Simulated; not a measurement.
# Pd(100) + 4 layers Ir(100) / 5.0 Å vacuum / Pd(100) under bias

Wanted: I(V), the biased transmission and the potential profile of Pd(100) + 4 layers Ir(100) / 5.0 Å vacuum / Pd(100).

Method: plane-wave DFT, PBE, PAW files; density and current solved under bias between two reservoirs (Landauer), atoms on ideal sites; PAW set soft_1.

## 1. The starting structure

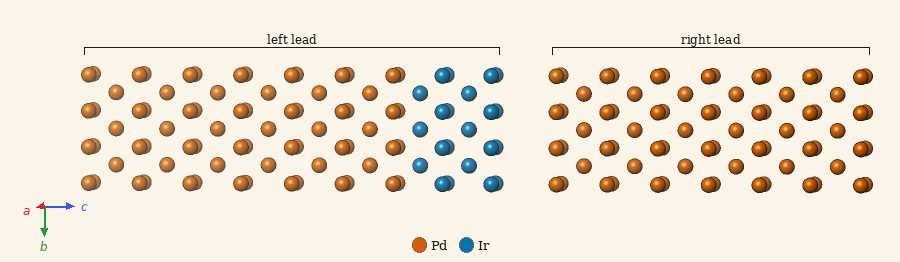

Start, viewed from the side, with the c axis across the page; palladium orange, iridium blue. 1×3×1 cells are drawn. Some periodic images of atoms are drawn too.

The cell holds 30 atoms: 26 Pd and 4 Ir. Its edges and angles: a = 2.751 Å, b = 2.751 Å, c = 73.196 Å, α = 90.0°, β = 90.0°, γ = 90.0°. It derives from Pd and Ir. Regions: left lead, 17 atoms (13 Pd and 4 Ir); right lead, 13 atoms (13 Pd). Vacuum lies along c.

## 2. Under bias

The density is solved on a 7×7 mesh with one point along the slab's normal, since vacuum closes the cell; the transmission takes a finer 16×16 mesh, because tunnelling weighs small parts of the zone. The current is taken at 300 K, and the energy step of 0.036 eV resolves that Fermi function; the density is filled with the wider smearing of 0.1 eV, which the coarser mesh needs. The outer part of each lead acts as a reservoir. Both signs of the bias are run because the two electrodes differ.

Contents of input.yaml:

```yaml
crystal:
  lattice:
    - [2.7505039575, 0.0, 0.0]
    - [0.0, 2.7505039575, 0.0]
    - [0.0, 0.0, 73.1960136055]
  atoms:
    - { symbol: Pd, position: [0.0, 0.0, 0.0956336234] }
    - { symbol: Pd, position: [0.5, 0.5, 0.1222047426] }
    - { symbol: Pd, position: [0.0, 0.0, 0.1487758617] }
    - { symbol: Pd, position: [0.5, 0.5, 0.1753469809] }
    - { symbol: Pd, position: [0.0, 0.0, 0.2019181001] }
    - { symbol: Pd, position: [0.5, 0.5, 0.2284892192] }
    - { symbol: Pd, position: [0.0, 0.0, 0.2550603384] }
    - { symbol: Pd, position: [0.5, 0.5, 0.2816314576] }
    - { symbol: Pd, position: [0.0, 0.0, 0.3082025767] }
    - { symbol: Pd, position: [0.5, 0.5, 0.3347736959] }
    - { symbol: Pd, position: [0.0, 0.0, 0.3613448151] }
    - { symbol: Pd, position: [0.5, 0.5, 0.3879159342] }
    - { symbol: Pd, position: [0.0, 0.0, 0.4144870534] }
    - { symbol: Ir, position: [0.5, 0.5, 0.4405484134] }
    - { symbol: Ir, position: [0.0, 0.0, 0.4661000141] }
    - { symbol: Ir, position: [0.5, 0.5, 0.4916516148] }
    - { symbol: Ir, position: [0.0, 0.0, 0.5172032156] }
    - { symbol: Pd, position: [0.0, 0.0, 0.5855129466] }
    - { symbol: Pd, position: [0.5, 0.5, 0.6120840658] }
    - { symbol: Pd, position: [0.0, 0.0, 0.6386551849] }
    - { symbol: Pd, position: [0.5, 0.5, 0.6652263041] }
    - { symbol: Pd, position: [0.0, 0.0, 0.6917974233] }
    - { symbol: Pd, position: [0.5, 0.5, 0.7183685424] }
    - { symbol: Pd, position: [0.0, 0.0, 0.7449396616] }
    - { symbol: Pd, position: [0.5, 0.5, 0.7715107808] }
    - { symbol: Pd, position: [0.0, 0.0, 0.7980818999] }
    - { symbol: Pd, position: [0.5, 0.5, 0.8246530191] }
    - { symbol: Pd, position: [0.0, 0.0, 0.8512241383] }
    - { symbol: Pd, position: [0.5, 0.5, 0.8777952574] }
    - { symbol: Pd, position: [0.0, 0.0, 0.9043663766] }
kpoints:
  mp_grid: { grid: [7, 7, 1] }
hamiltonian:
  xc: pbe
  pseudopotentials: { kind: paw, paw: { folder: soft_1 } }
scf:
  occupations: { method: fermi_dirac, width: 0.1 }
  max_iter: 80
output:
  current_voltage:
    leads: [[5, 7], [22, 24]]
    bias: [0.5, -0.5, 1.0, -1.0]
    kmesh: [16, 16]
    de: 0.036
    electrode_ends: [16, 17]
  write_potential: true
  write_density: true
  volumetric_format: npy
  elf: true
```

On the command line:

```
$ dft run input.yaml --threads 4 --pin off --max-ram 15360MiB --backend cpu --events-out ev --progress --plain --runs-dir out
```

Numbers of over 12 decimals in the logs are rounded to 6 here.

The program printed:

```text
Engine: dft, x86_64-unknown-linux-gnu
Pseudopotentials: kind: paw
Pseudopotential: Pd, paw, valence charge 18, recommended cutoff 420 eV (normal), soft_1/Pd.paw
Pseudopotential: Ir, paw, valence charge 17, recommended cutoff 420 eV (normal), soft_1/Ir.paw
Functional definition: PBE
  parameter kappa = 0.804
  parameter beta = 0.066725
  exchange = pbe_x(kappa = kappa, mu = beta*pi^2/3)
  correlation = pbe_c(beta = beta)
Crystal: 30 atoms, lattice volume = 553.748 Å³
Basis set: ecut = 420 eV, 11049 PW (Γ)
Bands: 322, of which v1, the nominal top of the filled ones, is band 268 counted from 1 (267 counted from 0)
Symmetry: 8 space group operations
Space group: P4mm (ITA 99), of the structure as read, at distance tolerance 8.2e-5 Å
k-points: 10 of 49
Non-local potential: Pd, projectors of the file, l = 0: 2, l = 1: 2, l = 2: 2, l = 3: 1
Non-local potential: Ir, projectors of the file, l = 0: 3, l = 1: 2, l = 2: 2, l = 3: 1
PAW form: soft (Blöchl's): semilocal exchange-correlation on the pseudo side does not see the compensation charge
PAW one-centre angular grid: Pd, 590 points (default); XC on 64 Gauss nodes
PAW one-centre angular grid: Ir, 590 points (default); XC on 64 Gauss nodes
Initial wavefunctions: pseudopotential atomic-orbital guess
Functional: x = pbe(κ = 0.804, μ = 0.219515), c = pbe(β = 0.066725)
SCF iter   1: F=—  HF=-229091.066096 eV  |F-HF|=—  |Δ(HF+E_count)|=         —  Δρ=1.84e-1  dr2=6.91e3  ethr=3.10e-3  ⟨swp⟩=6.0  Hψ=11935  notcnv=0  defer=63
preconditioner: auto → LDOS  [metal: Δε(μ)=0.002 eV  Ē_g=7.548 eV  σ=0.100 eV  W_gap=0.00  n_scr=202 (ndim 8)  ℏωp=27.1 eV  f_vac=0.190  D(μ)=52.72/eV (n_scr^D=664)  β→1.0]
SCF iter   2: F=—  HF=-229127.796656 eV  |F-HF|=—  |Δ(HF+E_count)|=    3.67e1  Δρ=2.64e-1  dr2=1.58e4  ethr=3.10e-3  ⟨swp⟩=3.5  Hψ=8458  notcnv=0  defer=229  recentre
SCF iter   3: F=—  HF=-229043.943031 eV  |F-HF|=—  |Δ(HF+E_count)|=    8.39e1  Δρ=6.83e-2  dr2=1.14e3  ethr=3.10e-3  ⟨swp⟩=3.0  Hψ=7681  notcnv=0  defer=316
SCF iter   4: F=—  HF=-229040.320830 eV  |F-HF|=—  |Δ(HF+E_count)|=    3.62e0  Δρ=1.64e-2  dr2=2.96e1  ethr=3.10e-3  ⟨swp⟩=2.4  Hψ=3838  notcnv=0  defer=276
SCF iter   5: F=—  HF=-229040.185504 eV  |F-HF|=—  |Δ(HF+E_count)|=   1.35e-1  Δρ=7.88e-3  dr2=3.63e0  ethr=3.10e-3  ⟨swp⟩=2.0  Hψ=3838  notcnv=0  defer=277
SCF iter   6: F=—  HF=-229040.121650 eV  |F-HF|=—  |Δ(HF+E_count)|=   6.39e-2  Δρ=3.29e-3  dr2=1.05e0  ethr=6.76e-4  ⟨swp⟩=2.1  Hψ=3947  notcnv=0  defer=277
SCF iter   7: F=—  HF=-229040.114123 eV  |F-HF|=—  |Δ(HF+E_count)|=   7.53e-3  Δρ=1.40e-3  dr2=5.04e-2  ethr=1.96e-4  ⟨swp⟩=1.9  Hψ=3580  notcnv=0  defer=277
SCF iter   8: F=—  HF=-229040.111540 eV  |F-HF|=—  |Δ(HF+E_count)|=   2.58e-3  Δρ=6.91e-4  dr2=2.92e-2  ethr=9.41e-6  ⟨swp⟩=1.9  Hψ=4033  notcnv=0  defer=277
SCF iter   9: F=—  HF=-229040.111298 eV  |F-HF|=—  |Δ(HF+E_count)|=   2.42e-4  Δρ=3.24e-4  dr2=2.65e-2  ethr=5.44e-6  ⟨swp⟩=1.4  Hψ=3107  notcnv=0  defer=277
SCF iter  10: F=—  HF=-229040.111262 eV  |F-HF|=—  |Δ(HF+E_count)|=   3.58e-5  Δρ=2.20e-4  dr2=7.17e-3  ethr=4.95e-6  ⟨swp⟩=1.0  Hψ=3095  notcnv=0  defer=277
SCF iter  11: F=—  HF=-229040.111229 eV  |F-HF|=—  |Δ(HF+E_count)|=   3.33e-5  Δρ=7.42e-5  dr2=5.70e-4  ethr=1.34e-6  ⟨swp⟩=1.4  Hψ=3091  notcnv=0  defer=277
SCF iter  12: F=—  HF=-229040.111233 eV  |F-HF|=—  |Δ(HF+E_count)|=   4.42e-6  Δρ=2.11e-5  dr2=1.01e-5  ethr=1.06e-7  ⟨swp⟩=2.0  Hψ=4084  notcnv=0  defer=277
SCF iter  13: F=—  HF=-229040.110099 eV  |F-HF|=—  |Δ(HF+E_count)|=   1.13e-3  Δρ=1.00e-5  dr2=1.35e-6  ethr=1.89e-9  ⟨swp⟩=2.1  Hψ=4775  notcnv=0  defer=277
SCF iter  14: F=—  HF=-229040.110099 eV  |F-HF|=—  |Δ(HF+E_count)|=   5.51e-8  Δρ=6.77e-6  dr2=6.00e-7  ethr=2.51e-10  ⟨swp⟩=2.4  Hψ=5549  notcnv=0  defer=277
SCF iter  15: F=—  HF=-229040.110099 eV  |F-HF|=—  |Δ(HF+E_count)|=   5.64e-8  Δρ=3.43e-6  dr2=1.61e-7  ethr=1.12e-10  ⟨swp⟩=2.0  Hψ=4279  notcnv=0  defer=277
SCF iter  16: F=-229040.110099 eV  HF=-229040.110099 eV  |F-HF|=3.70e-8  |Δ(HF+E_count)|=   5.24e-9  Δρ=1.63e-6  dr2=3.87e-8  ethr=1.87e-11  ⟨swp⟩=13.4  Hψ=12324  notcnv=0
SCF 1 converged in 16 iterations: F = -229040.110099 eV  dr2 = 3.87e-8
[...]
bias +0 V, iteration  1: dr2 5.02e-1 eV, mean Fermi level 15.2126 eV
bias +0 V, iteration  2: dr2 2.10e-2 eV, mean Fermi level 15.2096 eV
bias +0 V, iteration  3: dr2 6.39e-3 eV, mean Fermi level 15.2140 eV
bias +0 V, iteration  4: dr2 9.35e-4 eV, mean Fermi level 15.2112 eV
bias +0 V, iteration  5: dr2 1.79e-4 eV, mean Fermi level 15.2124 eV
bias +0 V, iteration  6: dr2 2.64e-5 eV, mean Fermi level 15.2125 eV
bias +0 V, iteration  7: dr2 4.50e-6 eV, mean Fermi level 15.2123 eV
bias +0 V, iteration  8: dr2 7.80e-7 eV, mean Fermi level 15.2123 eV
bias +0 V, iteration  9: dr2 1.09e-7 eV, mean Fermi level 15.2123 eV
bias +0 V, iteration 10: dr2 2.49e-8 eV, mean Fermi level 15.2123 eV
bias +0.5 V, iteration  1: dr2 3.73e3 eV, mean Fermi level 15.2546 eV
bias +0.5 V, iteration  2: dr2 7.84e2 eV, mean Fermi level 15.1946 eV
bias +0.5 V, iteration  3: dr2 1.99e0 eV, mean Fermi level 15.1904 eV
bias +0.5 V, iteration  4: dr2 1.93e-1 eV, mean Fermi level 15.1882 eV
[...]
bias -1 V, iteration 16: dr2 1.46e-6 eV, mean Fermi level 15.2641 eV
bias -1 V, iteration 17: dr2 1.57e-6 eV, mean Fermi level 15.2641 eV
bias -1 V, iteration 18: dr2 3.09e-7 eV, mean Fermi level 15.2641 eV
bias -1 V, iteration 19: dr2 2.03e-7 eV, mean Fermi level 15.2641 eV
bias -1 V, iteration 20: dr2 9.67e-8 eV, mean Fermi level 15.2641 eV
transmission: 257 of 2565 steps passed
transmission: 513 of 2565 steps passed
[...]
transmission: 2565 of 2565 steps passed
WARN: The output density's exchange-correlation potential varies sharply where the density is thin. Do not read a vacuum level from v_tot or v_xc, or from such a field of the output density. On a cell that repeats whose density bears no net charge and no dipole along the vacuum's axis use v_es (v_loc + v_h of the components); under efield.dipole_correction with no amplitude use v_es + v_field, which holds any externa [...]
SCF converged after 16 iterations
Free energy (F): -229040.110099 eV
Harris-Foulkes:  -229040.110099 eV  (|F-HF|=3.70e-8)
Internal energy: -229038.326362 eV  (E = F + TS)
E sigma→0 (E₀):  -229039.218231 eV
Entropy (-TS):   -1.783737 eV (-59.458 meV/atom)
Fermi energy:    15.208116 eV
--- Per-component energies (eV) ---
  E_band       = -6728.346166
  E_kinetic    = 13828.137058
  E_local      = -983224.649835  (includes V_loc(G=0)·N_el)
  E_nonlocal   = 10399.357992
  E_hartree    = 485032.592030
  E_xc         = -4521.649898
  E_vxc        = -5580.221947  (∫ρ·V_xc dr)
  E_paw        = -136144.106811  (= ΣΔE_a)
  E_vpaw       = -12216.244894  (= ΣTr[D̂ρ^β])
  E_aug_tail   = 0.007668  (compensation charges beyond the density's cutoff)
  E_ewald      = 385591.985433
  E_smearing   = -1.783737  (= −TS)
  E_closure    = -0.000000  (closes the sum)
  Σ components = -229040.110099   (vs F -229040.110099, Δ=0.00e0)
--- Band table (eV; the first three rows and the last of 10) ---
  k-point 0: bands = [... 264 lower, 14.8656, 14.9206, 14.9487, 14.9487, 14.9831, 15.0188, 15.0719, 15.0894, ... 50 higher]
  k-point 1: bands = [... 264 lower, 14.6414, 14.6472, 14.7001, 14.7677, 14.8056, 14.8815, 14.8894, 14.9189, ... 50 higher]
  k-point 2: bands = [... 264 lower, 14.7890, 14.7977, 14.9261, 14.9422, 14.9499, 14.9572, 14.9941, 15.0308, ... 50 higher]
  k-point 9: bands = [... 264 lower, 15.5606, 15.6794, 15.7916, 16.0493, 16.2779, 16.7575, 16.9764, 17.6496, ... 50 higher]
--- Current–voltage curve ---
  leads      : [5, 7] from 7.00 to 30.34 and [22, 24] from 42.86 to 66.20 Å, reservoirs outside 21.85 and 51.34
  electrodes : end at 37.86 and 42.86 Å
  density    : 357 bands, filled at a thermal energy of 1.000e-1 eV; current at 300 K
  bias (V)   current (A)   every other point   every other energy   edges, levels   drop (V)   electrons moved   misfit (meV)   iterations
        +0      0.0000e0            0.0000e0             0.0000e0        0.0000e0     +0.000            0.00e0           54.5   10
      +0.5     2.6560e-6           3.1936e-6            2.6332e-6       1.7918e-7     +0.491           7.98e-3           55.1   16
      -0.5    -1.7784e-6          -2.4703e-6           -1.7822e-6       1.1036e-8     -0.492          -8.58e-3           55.5   11
        +1     6.0838e-6           6.7025e-6            6.0726e-6       5.2258e-8     +0.978           1.57e-2           57.1   17
        -1    -4.1705e-6          -4.6986e-6           -4.2138e-6       1.2202e-7     -0.981          -1.70e-2           56.1   20
  At 0 V the conductance is 3.8559e-6 S, 5.0969e13 S/m².
```

Wall time 24 min (4 threads of Intel Xeon Platinum 8488C (Sapphire Rapids), shared host); peak memory 5.1 GiB.

Numbers from this step:

| Property | Result |
| --- | --- |
| free energy | -229040.1101 eV |
| energy at zero smearing | -229039.2182 eV |
| Fermi energy | 15.21 eV |
| conductance at 0 V | 5.10e13 S/m² |
| conductance at 0 V per cell | 0.04977 G₀ |
| current at 0.5 V | 2.66e-6 A |
| voltage drop at 0.5 V | 0.4907 V |
| current at -0.5 V | -1.78e-6 A |
| voltage drop at -0.5 V | -0.4917 V |
| current at 1 V | 6.08e-6 A |
| voltage drop at 1 V | 0.9783 V |
| current at -1 V | -4.17e-6 A |
| voltage drop at -1 V | -0.9811 V |
| cell area | 7.565 Å² |
| I/V at the lowest positive bias, per cell | 0.06856 G₀ |

Cell area 7.565 Å². The current through one cell, I by bias:

```tsv
bias (V)	current through one cell, I (μA)
-1.000	-4.17
-0.500	-1.78
0.000	0
0.500	2.66
1.000	6.08
```

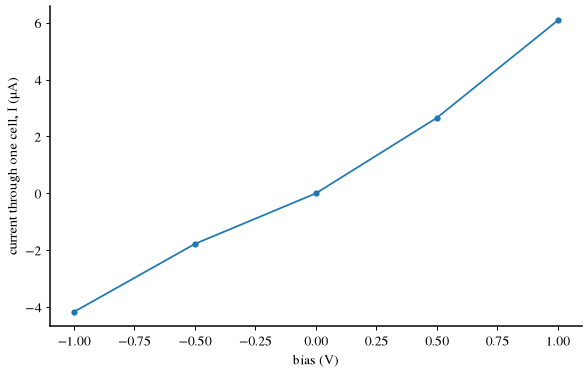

Current through one cell, I against bias.

Curves for up to five of the biases; the window between the two Fermi levels is ±V/2. Transmission per spin, zone mean against energy, zero at the mean Fermi level; read off at these points:

```tsv
energy (eV)	0 V	0.5 V	-0.5 V	1 V	-1 V
-0.60	-	-	-	0.0853	0.0695
-0.43	-	0.104	0.105	0.0896	0.0346
-0.40	-	0.0848	0.111	0.102	0.0314
-0.36	-	0.100	0.0851	0.100	0.0308
-0.32	-	0.0907	0.0936	0.103	0.0375
-0.20	0.0823	0.0788	0.0467	0.0903	0.0410
-0.07	0.0718	0.0668	0.0407	0.0753	0.0484
0.00	0.0462	0.0717	0.0356	0.0747	0.0698
0.20	0.0331	0.0576	0.0528	0.0646	0.0713
0.32	-	0.0358	0.0711	0.0684	0.0574
0.40	-	0.0355	0.0537	0.0676	0.0481
0.60	-	-	-	0.0370	0.0454
```

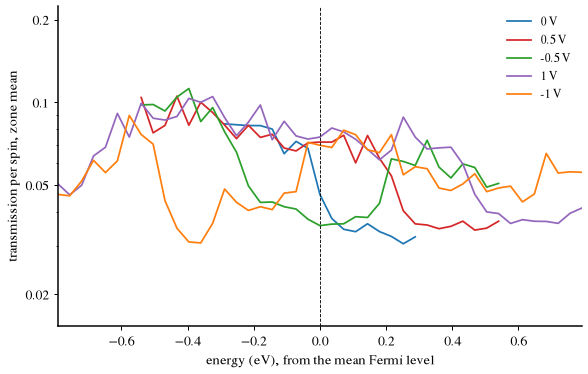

Transmission per spin, zone mean against energy.

Table of open channels of the leads at 0 V, zone mean by energy, zero at the Fermi level:

```tsv
energy (eV)	channels left	channels right
-0.288	2.38	2.38
-0.252	2.34	2.34
-0.216	2.25	2.25
-0.180	2.31	2.30
-0.144	2.23	2.23
-0.108	2.06	2.06
-0.072	1.91	1.91
-0.036	1.60	1.60
0.000	1.38	1.38
0.036	1.22	1.22
0.072	1.02	1.00
0.108	1.00	1.00
0.144	0.973	0.973
0.180	1.02	1.02
0.216	0.863	0.863
0.252	0.707	0.738
0.288	0.676	0.676
```

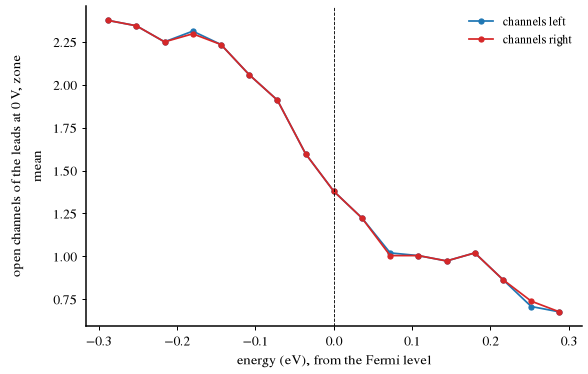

Open channels of the leads at 0 V, zone mean against energy.

Table of Hartree potential energy less that at 0 V, planar mean by z:

```tsv
z (Å)	0.5 V (eV)	-0.5 V (eV)	1 V (eV)	-1 V (eV)
0	-0.0251	0.0268	-0.0467	0.0552
5	0.199	-0.197	0.400	-0.393
10	0.225	-0.224	0.451	-0.448
15	0.224	-0.223	0.448	-0.445
20	0.220	-0.221	0.437	-0.441
25	0.221	-0.221	0.441	-0.441
30	0.221	-0.220	0.439	-0.438
35	0.206	-0.214	0.412	-0.430
40	0.0580	-0.0671	0.105	-0.135
45	-0.270	0.269	-0.541	0.537
50	-0.269	0.270	-0.536	0.538
55	-0.270	0.272	-0.540	0.544
60	-0.273	0.275	-0.545	0.550
65	-0.274	0.275	-0.547	0.551
70	-0.171	0.172	-0.338	0.347
```

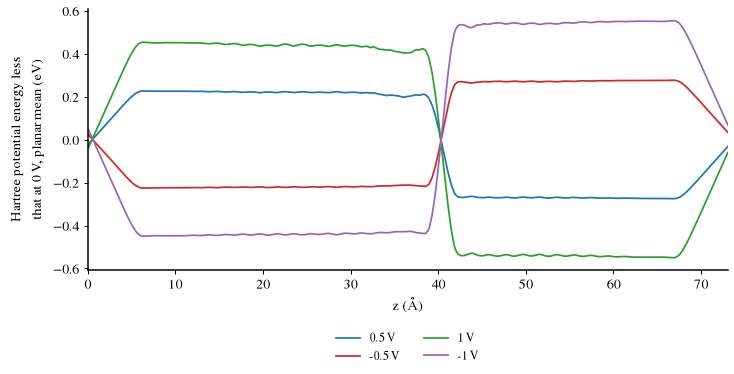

Hartree potential energy less that at 0 V, planar mean against z.

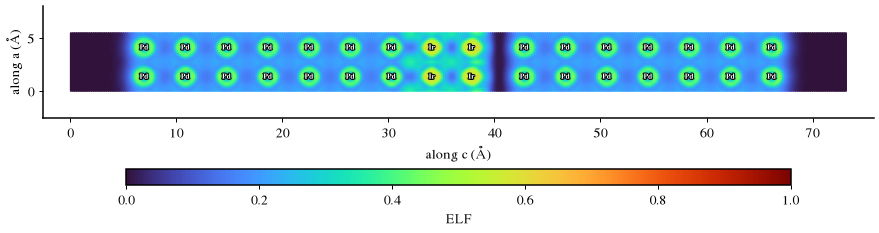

ELF in the ca plane at fractional y = 0.000, with atoms of Pd and Ir within 0.2 Å of it. It is the smooth field of the valence electrons, not physical close to the nuclei. The map starts off the cell's origin, so that atoms lie inside it.

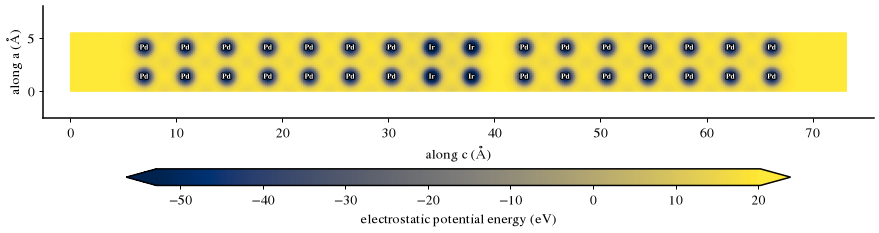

Electrostatic potential energy in the ca plane at fractional y = 0.000, with atoms of Pd and Ir within 0.2 Å of it. With pseudopotentials it is smooth inside the atoms' cores, unlike the true potential. The map starts off the cell's origin, so that atoms lie inside it.

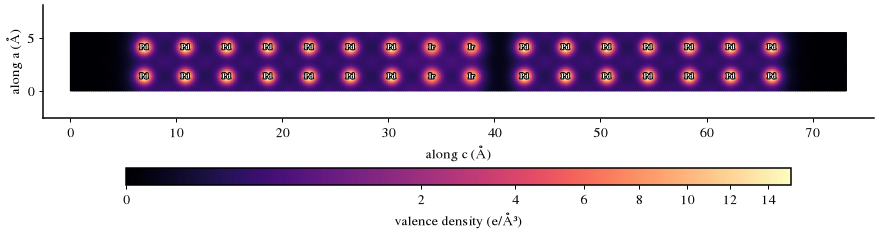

Valence density in the ca plane at fractional y = 0.000, with atoms of Pd and Ir within 0.2 Å of it. It is the smooth field of the valence electrons, not physical close to the nuclei. The map starts off the cell's origin, so that atoms lie inside it. The colour scale is stretched toward low values.

The biased cycles converged, and the potential of a lead differs from one period to the next by at most 57 meV, more than the few hundredths of an eV wanted.

By hand: at 1 V the transmission averages 0.0783 per spin between −V/2 and V/2, so I ≈ G0 T V = 7.748×10⁻⁵ S × 0.0783 × 1 V = 6.1e-6 A, against 6.1e-6 A from the program's sum.

## 3. Slope of the curve

This step: plane-wave DFT, PBE, PAW files; density and current solved under bias between two reservoirs (Landauer), differences of the sweep; PAW set soft_1.

The dI/dV by differences by bias:

```tsv
bias (V)	dI/dV by differences (G0 a cell)
-0.750	0.0617
-0.250	0.0459
0.250	0.0686
0.750	0.0885
```

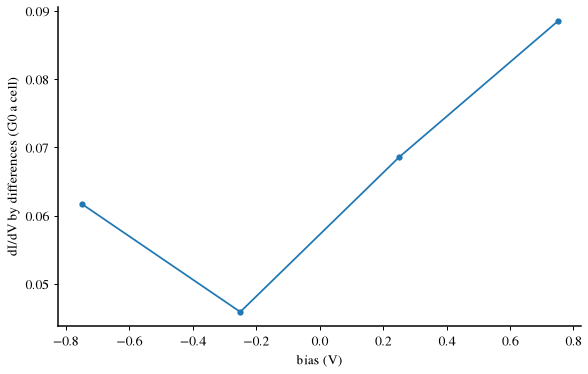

dI/dV by differences, plotted against bias.

Rectification, by row:

```tsv
|V| (V)	I(+V) / |I(-V)|
0.5	1.494
1	1.459
```

## 4. Summary of results

* conductance at 0 V: 5.1e13 S/m²
* current density at -1 V: -5.51e13 A/m²
* current density at -0.5 V: -2.35e13 A/m²
* current density at 0.5 V: 3.51e13 A/m²
* current density at 1 V: 8.04e13 A/m²
* voltage drop at 1 V: 0.978 V

In words: The junction passes 8.0e13 A/m² at 1 V and has a conductance of 5.1e13 S/m² at 0 V. With 0.050 G0 per surface cell the junction is in the tunnelling regime. 97.8 % of the bias falls between the cuts in the two leads at 1 V, the rest at the reservoirs. From 0.5 to 1 V in size, I/V changes by a factor of 1.1 on the positive branch (near linear) and 1.2 on the negative one (superlinear). The conductance at 0 V is 0.73 times I/V at 0.5 V: the 0 V transmission averaged over ±0.25 eV is 0.054; the step from there to 0.069 is the change of the transmission under bias. The leads' potential fails to repeat by up to 57 meV, more than the few hundredths of an eV wanted. On every other k-point the current differs by up to 39 % (at -0.5 V), so the mesh isn't converged. Spin-orbit coupling is left out, which matters for Ir. Ir(100) is stretched by 1.3 % in plane to fit Pd(100), at its own atomic volume.

[Logs are printed without paths, hosts, clocks, repeated set-up lines and the standing remarks that a program may print on its own settings, such as how far it seeks lower states.]

[Hosts, paths, dates, database ids (printed as entryN), source tags and the programs' standing remarks are cut or masked in the printed files.]
